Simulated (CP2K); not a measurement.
# Dichlorosilane: bond lengths and angles

Dichlorosilane (SiH₂Cl₂), its geometry optimised with PBE in CP2K. Hydrogen atoms carry no label.

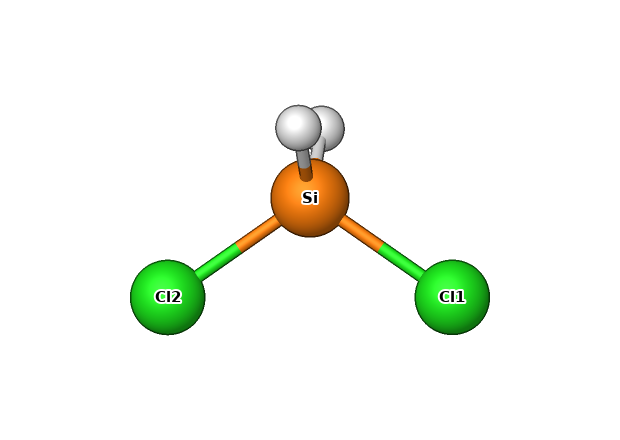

```
  bond  length (Å)
Cl1–Si       2.051
Si–Cl2       2.051
```

| angle | degrees |
| --- | --- |
| Cl1–Si–Cl2 | 110.5 |

Measured cost: 52 s on 2 threads of Arm Neoverse V2, shared host (CP2K, relaxation, PBE, Cl2H2Si, 5 atoms, basis TZV2P-MOLOPT).
